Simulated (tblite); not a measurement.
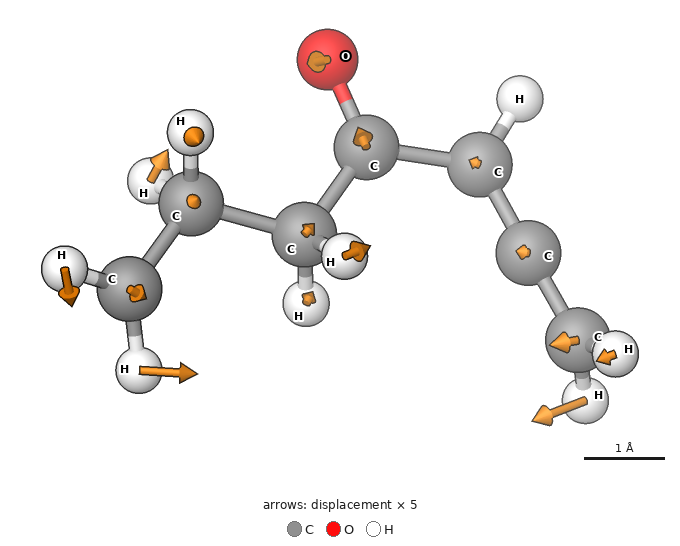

This is a relaxation of C7H9O (multiplicity 2). The starting structure is drawn; orange arrows show the displacements, magnified 5 times. The two geometries are superimposed by the best rigid fit.

The picture is a ball-and-stick view, seen at a tilt.

These are results of tblite 0.8.0, GFN2-xTB geometry optimisation, gas phase, not measurements. 

Question: Atoms of which element are displaced furthest, and by how much?

Answer: Hydrogen: up to 0.17 Å, against 0.10 Å for oxygen.

Question: Describe the change and its energy.

Answer: The atom that moves furthest after the best rigid fit is an H atom (0.17 Å). Largest moves by element: H 0.17 Å, O 0.10 Å, C 0.08 Å. Among the contacts that change: C–O 1.245 → 1.209 Å, C–C 1.489 → 1.470 Å, C–C 1.512 → 1.530 Å, C–H 1.106 → 1.094 Å. Among the angles between lasting bonds that change: C–C–C 119.7° → 115.4°, O–C–C 117.4° → 121.3°, C–C–H 110.1° → 107.5°. After 53 geometry steps the energy has fallen by 2.56 kcal/mol. The run took 0.31 s on 1 thread of Arm Neoverse V1 (shared host).
